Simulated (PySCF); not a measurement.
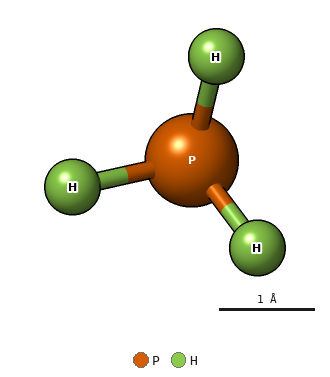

Fig. 1: The structure as given in the input (ball-and-stick view, seen at a tilt).

PH₃: molecular dynamics (part 1 of 3)

System: PH₃, SMILES P.
Method: wB97/cc-pV(T+d)Z, RKS, sfX2C (PySCF 2.14.0).

The geometry comes from this level: PBE0-D4/def2-TZVP.

What the program printed
```
BOMD Time 0.00
converged SCF energy = -343.871906244584
--------------- sfX2C1eRKS_Scanner gradients ---------------
         x                y                z
0 P    -0.0039680010    -0.0044020125    -0.0041746849
1 H     0.0036069823     0.0004155325     0.0004027791
2 H     0.0002095836     0.0004088196     0.0036172314
3 H     0.0001997650     0.0036211914     0.0002033984
----------------------------------------------
----------- NVTBerendson final geometry -----------
         x                y                z
0 P     0.0000000000     0.0000000000     0.0000000000
1 H     2.6829991366     0.0000000000     0.0000000000
2 H    -0.1446898558     0.0000000000     2.6790683548
3 H    -0.1451305615     2.6745883514    -0.1534681485
----------------------------------------------
------------ NVTBerendson final velocity -----------
         x                y                z
0 P    -0.0000088365     0.0000025304     0.0000693036
1 H     0.0000402983     0.0009062102    -0.0002787328
2 H    -0.0008461145    -0.0004203319     0.0001714067
3 H     0.0009408826     0.0006475715     0.0005254367
----------------------------------------------
Ekin =   0.0032640714353
Epot = -343.8719062445844
Etot = -343.8686421731491

BOMD Time 20.70

WARN: Mole.unit (angstrom) is changed to B

converged SCF energy = -343.871805205868
--------------- sfX2C1eRKS_Scanner gradients ---------------
         x                y                z
0 P    -0.0041715680    -0.0077048695    -0.0039163373
1 H     0.0036987522     0.0013396096    -0.0002942180
2 H    -0.0004858609     0.0003590109     0.0042095836
3 H     0.0010073622     0.0060489691     0.0000481789
----------------------------------------------
----------- NVTBerendson final geometry -----------
         x                y                z
0 P    -0.0001706643     0.0000698851     0.0014724211
1 H     2.6834254623     0.0189977028    -0.0059052045
2 H    -0.1624974040    -0.0088819493     2.6822490398
3 H    -0.1253789732     2.6877763098    -0.1424485679
----------------------------------------------
------------ NVTBerendson final velocity -----------
         x                y                z
0 P    -0.0000074800     0.0000047885     0.0000718494
1 H    -0.0000002423     0.0009102164    -0.0002836180
2 H    -0.0008575308    -0.0004311022     0.0001299407
3 H     0.0009485078     0.0006030213     0.0005320755
----------------------------------------------
Ekin =   0.0032650900836
Epot = -343.8718052058683
Etot = -343.8685401157847

BOMD Time 41.40
converged SCF energy = -343.871639792578
--------------- sfX2C1eRKS_Scanner gradients ---------------
         x                y                z
0 P    -0.0042395444    -0.0106964466    -0.0035066133
1 H     0.0036066690     0.0022690174    -0.0009842550
2 H    -0.0011765075     0.0003031569     0.0046081960
3 H     0.0018586721     0.0081665924    -0.0000714648
----------------------------------------------
----------- NVTBerendson final geometry -----------
         x                y                z
0 P    -0.0003120426     0.0001997615     0.0029973503
1 H     2.6829890293     0.0379716327    -0.0118317353
2 H    -0.1804635951    -0.0179843555     2.6844891089
3 H    -0.1055615217     2.6997446775    -0.1312714782
----------------------------------------------
------------ NVTBerendson final velocity -----------
         x                y                z
0 P    -0.0000060527     0.0000082350     0.0000743109
1 H    -0.0000414027     0.0009038320    -0.0002807608
2 H    -0.0008613038    -0.0004414377     0.0000822546
3 H     0.0009468936     0.0005321737     0.0005403586
----------------------------------------------
Ekin =   0.0032018415510
Epot = -343.8716397925782
Etot = -343.8684379510272

BOMD Time 62.10
converged SCF energy = -343.871425872015
--------------- sfX2C1eRKS_Scanner gradients ---------------
         x                y                z
0 P    -0.0041735493    -0.0132827316    -0.0029355727
1 H     0.0033315543     0.0031934694    -0.0016590660
2 H    -0.0018509990     0.0002450810     0.0047926574
3 H     0.0027431078     0.0098855472    -0.0001533524
----------------------------------------------
----------- NVTBerendson final geometry -----------
         x                y                z
0 P    -0.0004232546     0.0004135450     0.0045735399
1 H     2.6816976584     0.0567161437    -0.0176218297
2 H    -0.1984410734    -0.0273038919     2.6856816647
3 H    -0.0858634986     2.7099848222    -0.1198984857
----------------------------------------------
------------ NVTBerendson final velocity -----------
         x                y                z
0 P    -0.0000046075     0.0000127626     0.0000766825
1 H    -0.0000811541     0.0008875408    -0.0002703680
2 H    -0.0008580492    -0.0004515999     0.0000306109
3 H     0.0009361414     0.0004390006     0.0005502839
----------------------------------------------
Ekin =   0.0030926742810
Epot = -343.8714258720153
Etot = -343.8683331977342

BOMD Time 82.80
converged SCF energy = -343.871180991872
--------------- sfX2C1eRKS_Scanner gradients ---------------
         x                y                z
0 P    -0.0039795499    -0.0153928515    -0.0021986288
1 H     0.0028815747     0.0041035672    -0.0023113907
2 H    -0.0024987365     0.0001887834     0.0047516426
3 H     0.0036478846     0.0111402917    -0.0001979723
----------------------------------------------
----------- NVTBerendson final geometry -----------
         x                y                z
0 P    -0.0005044437     0.0007327030     0.0061994739
1 H     2.6796001814     0.0750337239    -0.0231218112
2 H    -0.2162941699    -0.0368423449     2.6857673648
3 H    -0.0664699578     2.7180765442    -0.1082926241
----------------------------------------------
------------ NVTBerendson final velocity -----------
         x                y                z
0 P    -0.0000031927     0.0000182399     0.0000789506
1 H    -0.0001175614     0.0008617889    -0.0002526779
2 H    -0.0008483913    -0.0004618584    -0.0000226293
3 H     0.0009163349     0.0003281432     0.0005617850
----------------------------------------------
Ekin =   0.0029568918196
Epot = -343.8711809918723
Etot = -343.8682241000527

BOMD Time 103.50
converged SCF energy = -343.870921652013
--------------- sfX2C1eRKS_Scanner gradients ---------------
         x                y                z
0 P    -0.0036684504    -0.0169758096    -0.0012975172
1 H     0.0022722306     0.0049907045    -0.0029347833
2 H    -0.0031100969     0.0001381761     0.0044829686
3 H     0.0045587824     0.0118849909    -0.0002077930
----------------------------------------------
----------- NVTBerendson final geometry -----------
         x                y                z
0 P    -0.0005566891     0.0011758609     0.0078731843
1 H     2.6767843217     0.0927335787    -0.0281821983
2 H    -0.2338985692    -0.0466067096     2.6847358996
3 H    -0.0475663805     2.7236991732    -0.0964193563
----------------------------------------------
------------ NVTBerendson final velocity -----------
         x                y                z
0 P    -0.0000018515     0.0000245204     0.0000810934
1 H    -0.0001488330     0.0008269492    -0.0002279294
2 H    -0.0008329327    -0.0004724869    -0.0000750850
3 H     0.0008875334     0.0002046679     0.0005747585
----------------------------------------------
Ekin =   0.0028119902972
Epot = -343.8709216520127
Etot = -343.8681096617154

BOMD Time 124.20
converged SCF energy = -343.870661211683
--------------- sfX2C1eRKS_Scanner gradients ---------------
         x                y                z
0 P    -0.0032563328    -0.0179972744    -0.0002408577
1 H     0.0015262027     0.0058469251    -0.0035235057
2 H    -0.0036765555     0.0000969512     0.0039935832
3 H     0.0054606501     0.0120901075    -0.0001867949
----------------------------------------------
----------- NVTBerendson final geometry -----------
         x                y                z
0 P    -0.0005819008     0.0017585282     0.0095920604
1 H     2.6733736747     0.1096295843    -0.0326573590
2 H    -0.2511403506    -0.0566090849     2.6826261432
3 H    -0.0293395264     2.7266389346    -0.0842472984
----------------------------------------------
------------ NVTBerendson final velocity -----------
         x                y                z
0 P    -0.0000006210     0.0000314473     0.0000830816
1 H    -0.0001733637     0.0007832922    -0.0001963409
2 H    -0.0008122236    -0.0004837527    -0.0001244193
3 H     0.0008497606     0.0000739052     0.0005890745
----------------------------------------------
Ekin =   0.0026716446631
Epot = -343.8706612116829
Etot = -343.8679895670198

BOMD Time 144.90
converged SCF energy = -343.870408626838
--------------- sfX2C1eRKS_Scanner gradients ---------------
         x                y                z
0 P    -0.0027644137    -0.0184370352     0.0009553079
1 H     0.0006731690     0.0066647143    -0.0040724148
2 H    -0.0041908090     0.0000684476     0.0032996844
3 H     0.0063376849     0.0117399910    -0.0001401505
----------------------------------------------
----------- NVTBerendson final geometry -----------
         x                y                z
0 P    -0.0005826984     0.0024928775     0.0113526578
1 H     2.6695238179     0.1255379928    -0.0364049891
2 H    -0.2679146350    -0.0668663577     2.6795251969
3 H    -0.0119782600     2.7267943357    -0.0717488155
----------------------------------------------
------------ NVTBerendson final velocity -----------
         x                y                z
0 P     0.0000004682     0.0000388555     0.0000848779
1 H    -0.0001897759     0.0007309750    -0.0001581021
2 H    -0.0007867421    -0.0004959060    -0.0001683937
3 H     0.0008030038    -0.0000586325     0.0006045810
----------------------------------------------
Ekin =   0.0025446086045
Epot = -343.8704086268383
Etot = -343.8678640182338

BOMD Time 165.60
converged SCF energy = -343.870168081599
--------------- sfX2C1eRKS_Scanner gradients ---------------
         x                y                z
0 P    -0.0022186271    -0.0182878176     0.0022671387
1 H    -0.0002506102     0.0074367645    -0.0045768750
2 H    -0.0046469285     0.0000554904     0.0024268070
3 H     0.0071735907     0.0108321108    -0.0000740368
----------------------------------------------
----------- NVTBerendson final geometry -----------
         x                y                z
0 P    -0.0005622710     0.0033875350     0.0131505437
1 H     2.6654173721     0.1402755173    -0.0392857472
2 H    -0.2841243019    -0.0773998133     2.6755662839
3 H     0.0043261934     2.7241807826    -0.0589004006
----------------------------------------------
------------ NVTBerendson final velocity -----------
         x                y                z
0 P     0.0000013935     0.0000465725     0.0000864388
1 H    -0.0001969672     0.0006700611    -0.0001133822
2 H    -0.0007568962    -0.0005091752    -0.0002049238
3 H     0.0007472408    -0.0001872837     0.0006211135
----------------------------------------------
Ekin =   0.0024345516284
Epot = -343.8701680815992
Etot = -343.8677335299708

BOMD Time 186.30
converged SCF energy = -343.869939497736
--------------- sfX2C1eRKS_Scanner gradients ---------------
         x                y                z
0 P    -0.0016489476    -0.0175555279     0.0036626602
1 H    -0.0012029516     0.0081556820    -0.0050326494
2 H    -0.0050405593     0.0000601241     0.0014098386
3 H     0.0079517501     0.0093779787     0.0000045133
----------------------------------------------
----------- NVTBerendson final geometry -----------
         x                y                z
0 P    -0.0005242162     0.0044473866     0.0149802359
1 H     2.6612576951     0.1536584528    -0.0411633025
2 H    -0.2996793063    -0.0882349191     2.6709251583
3 H     0.0193812012     2.7189346002    -0.0456825398
----------------------------------------------
------------ NVTBerendson final velocity -----------
         x                y                z
0 P     0.0000021407     0.0000544187     0.0000877195
1 H    -0.0001941735     0.0006005718    -0.0000623506
2 H    -0.0007230524    -0.0005237738    -0.0002321516
3 H     0.0006824971    -0.0003062717     0.0006385186
----------------------------------------------
Ekin =   0.0023407749635
Epot = -343.8699394977359
Etot = -343.8675987227723

BOMD Time 207.00
converged SCF energy = -343.869719844582
--------------- sfX2C1eRKS_Scanner gradients ---------------
         x                y                z
0 P    -0.0010883960    -0.0162613969     0.0051017338
1 H    -0.0021368523     0.0088137243    -0.0054358337
2 H    -0.0053691194     0.0000833582     0.0002928167
3 H     0.0086555240     0.0074059202     0.0000877021
----------------------------------------------
----------- NVTBerendson final geometry -----------
         x                y                z
0 P    -0.0004723501     0.0056734506     0.0168352985
1 H     2.6572609018     0.1655031946    -0.0419048536
2 H    -0.3144969106    -0.0994015054     2.6658145014
3 H     0.0329952342     2.7113155060    -0.0320787278
----------------------------------------------
------------ NVTBerendson final velocity -----------
         x                y                z
0 P     0.0000027051     0.0000622110     0.0000886814
1 H    -0.0001810434     0.0005225557    -0.0000051998
2 H    -0.0006855782    -0.0005399182    -0.0002485413
3 H     0.0006089200    -0.0004097950     0.0006566949
----------------------------------------------
Ekin =   0.0022596987828
Epot = -343.8697198445823
Etot = -343.8674601457996

BOMD Time 227.70
converged SCF energy = -343.8695051259
--------------- sfX2C1eRKS_Scanner gradients ---------------
         x                y                z
0 P    -0.0005714634    -0.0144458515     0.0065366943
1 H    -0.0030023955     0.0094025762    -0.0057828319
2 H    -0.0056319609     0.0001249507    -0.0008718777
3 H     0.0092687518     0.0049654210     0.0001670895
----------------------------------------------
----------- NVTBerendson final geometry -----------
         x                y                z
0 P    -0.0004104862     0.0070628897     0.0187086163
1 H     2.6536461900     0.1756279693    -0.0413819135
2 H    -0.3285026852    -0.1109343982     2.6604758767
3 H     0.0449816817     2.7017058170    -0.0180734849
----------------------------------------------
------------ NVTBerendson final velocity -----------
         x                y                z
0 P     0.0000030933     0.0000697707     0.0000893002
1 H    -0.0001577091     0.0004361481     0.0000578417
2 H    -0.0006448786    -0.0005578485    -0.0002529927
3 H     0.0005268379    -0.0004922100     0.0006756404
----------------------------------------------
Ekin =   0.0021869611569
Epot = -343.8695051259004
Etot = -343.8673181647436

BOMD Time 248.40
converged SCF energy = -343.869292828168
--------------- sfX2C1eRKS_Scanner gradients ---------------
         x                y                z
0 P    -0.0001324504    -0.0121732525     0.0079137601
1 H    -0.0037490731     0.0099131211    -0.0060702630
2 H    -0.0058304448     0.0001830806    -0.0020253247
3 H     0.0097765087     0.0021323131     0.0002339674
----------------------------------------------
----------- NVTBerendson final geometry -----------
         x                y                z
0 P    -0.0003421904     0.0086092131     0.0205928079
1 H     2.6506249317     0.1838551189    -0.0394710343
2 H    -0.3416316467    -0.1228742528     2.6551692586
3 H     0.0551631391     2.6906046501    -0.0036496165
----------------------------------------------
------------ NVTBerendson final velocity -----------
         x                y                z
0 P     0.0000033236     0.0000769331     0.0000895731
1 H    -0.0001248333     0.0003415991     0.0001265112
2 H    -0.0006014023    -0.0005778360    -0.0002449483
3 H     0.0004367798    -0.0005483011     0.0006954871
----------------------------------------------
Ekin =   0.0021198849339
Epot = -343.8692928281680
Etot = -343.8671729432340

BOMD Time 269.10
converged SCF energy = -343.869084498512
--------------- sfX2C1eRKS_Scanner gradients ---------------
         x                y                z
0 P     0.0001964186    -0.0095368521     0.0091750007
1 H    -0.0043286152     0.0103352473    -0.0062948564
2 H    -0.0059677893     0.0002541644    -0.0031045496
3 H     0.0101659095    -0.0009863316     0.0002798913
----------------------------------------------
----------- NVTBerendson final geometry -----------
         x                y                z
0 P    -0.0002705248     0.0103026554     0.0224806703
1 H     2.6483892768     0.1900132102    -0.0360543428
2 H    -0.3538286187    -0.1352679214     2.6501607457
3 H     0.0633751193     2.6786160512     0.0112145006
----------------------------------------------
------------ NVTBerendson final velocity -----------
         x                y                z
0 P     0.0000034261     0.0000835570     0.0000895192
1 H    -0.0000836165     0.0002392665     0.0002005210
2 H    -0.0005556049    -0.0006001598    -0.0002244670
3 H     0.0003394421    -0.0005736027     0.0007164965
----------------------------------------------
Ekin =   0.0020599545711
Epot = -343.8690844985120
Etot = -343.8670245439409

BOMD Time 289.80
converged SCF energy = -343.868887975499
--------------- sfX2C1eRKS_Scanner gradients ---------------
         x                y                z
0 P     0.0003869587    -0.0066630600     0.0102607011
1 H    -0.0046980939     0.0106577287    -0.0064533209
2 H    -0.0060486884     0.0003327819    -0.0040457873
3 H     0.0104268609    -0.0042485388     0.0002974934
```

Timing: the PySCF run behind this (4 atoms in its input) took 3.3 min of wall time on one thread of Arm Neoverse V2. The host was shared, so the time is rough.
